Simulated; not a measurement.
# Na2Cd: one candidate structure

Aim: relax Na2Cd from this start, rutile type (P4_2/mnm, No. 136), and see where it ends.

Method: DFT PBE, scalar-relativistic, plane waves, PAW.

### 1 Starting point

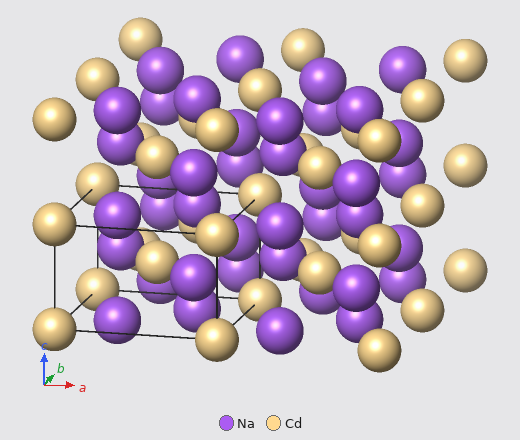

The starting structure, seen slightly off an axis (sodium purple, cadmium orange). 2×2×2 cells are drawn. Atoms on the faces are drawn again on the opposite ones.

As a file:

```
CELL_PARAMETERS angstrom
5.99535 0.00000 0.00000
0.00000 5.99535 0.00000
0.00000 0.00000 3.86161
ATOMIC_POSITIONS crystal
Na 0.30600 0.30600 0.00000
Na 0.19400 0.80600 0.50000
Na 0.69400 0.69400 0.00000
Na 0.80600 0.19400 0.50000
Cd 0.00000 0.00000 0.00000
Cd 0.50000 0.50000 0.50000
```

### 2 Quick check of gap, pressure and forces

input.yaml reads:

```yaml
crystal:
  lattice:
    - [5.9953484953, 0.0, 0.0]
    - [0.0, 5.9953484953, 0.0]
    - [0.0, 0.0, 3.861609969]
  atoms:
    - { symbol: Na, position: [0.306, 0.306, 0.0] }
    - { symbol: Na, position: [0.194, 0.806, 0.5] }
    - { symbol: Na, position: [0.694, 0.694, 0.0] }
    - { symbol: Na, position: [0.806, 0.194, 0.5] }
    - { symbol: Cd, position: [0.0, 0.0, 0.0] }
    - { symbol: Cd, position: [0.5, 0.5, 0.5] }
basis:
  ecutwfc: 420
kpoints:
  mp_grid: { grid: [4, 4, 6] }
hamiltonian:
  xc: pbe
scf:
  occupations: { method: gaussian, width: 0.1 }
  lower_state_search: "off"
output:
  forces: true
  stress: true
  eigenvalues: true
```

Started as:

```sh
$ dft run input.yaml --threads 1 --pin off --max-ram 2560MiB --backend cpu --events-out ev --progress --plain --runs-dir out
```

The program printed, shortened:

```text
[...]
SCF converged after 6 iterations
Free energy (F): -22450.356005 eV
[...]
E sigma→0 (E₀):  -22450.349860 eV
Entropy (-TS):   -0.012290 eV (-2.048 meV/atom)
Fermi energy:    7.248192 eV
[...]
--- Forces (eV/Å), atoms counted from 1 ---
  atom   1  Na    -0.58237807    -0.58237807     0.00000000
  atom   2  Na     0.58237807    -0.58237807     0.00000000
  atom   3  Na     0.58237807     0.58237807     0.00000000
  atom   4  Na    -0.58237807     0.58237807     0.00000000
  atom   5  Cd     0.00000000    -0.00000000     0.00000000
  atom   6  Cd     0.00000000     0.00000000     0.00000000
[...]
--- Stress (GPa, compression-positive) ---
       15.222368       0.000000       0.000000
        0.000000      15.222368       0.000000
        0.000000       0.000000      19.700964
  P = ⅓ Tr σ = 16.7152 GPa (167.152 kbar)
--- Band table (eV; the first three rows and the last of 24) ---
[...]
```

Run time: 6.7 s. Hardware: 1 thread of Arm Neoverse V2, shared host; peak memory 0.42 GiB.

Read-out: pressure 16.7 GPa, largest force 0.82 eV/Å, gap on this mesh none (metal). Stress or forces are large, so a loose relaxation on a coarse mesh comes first.

(Continued in part 2 of 4.)
